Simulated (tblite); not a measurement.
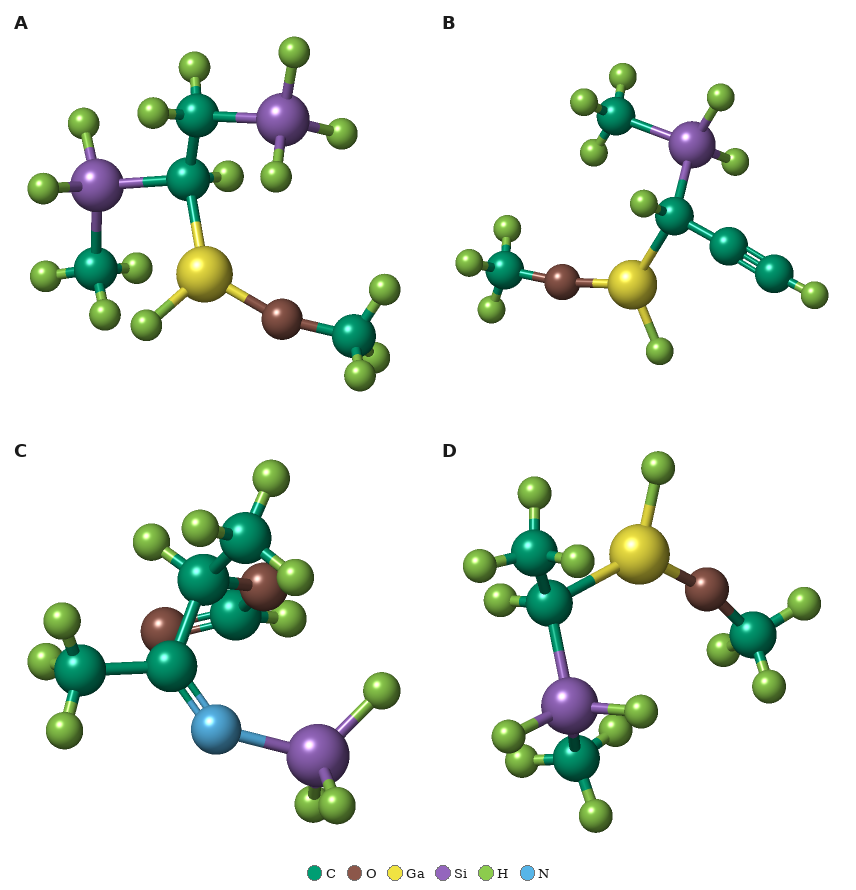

Simulated data, not a measurement (program: tblite).

> Match each picture to its SMILES.
(1) C/C(=N/[SiH3])[C@@H](C)OC=O
(2) C[O][GaH][C@H](C)[SiH2]C
(3) C#C[C@@H]([SiH2]C)[GaH][O]C
(4) C[O][GaH][C@H](C[SiH3])[SiH2]C

A is (4), B is (3), C is (1), D is (2).

Run times: 4 timed runs behind this (inputs of 19 to 23 atoms) needed 0.67 to 1.1 s of wall time each, on one thread of Arm Neoverse V2. The hosts were shared with other jobs, which can slow a run.
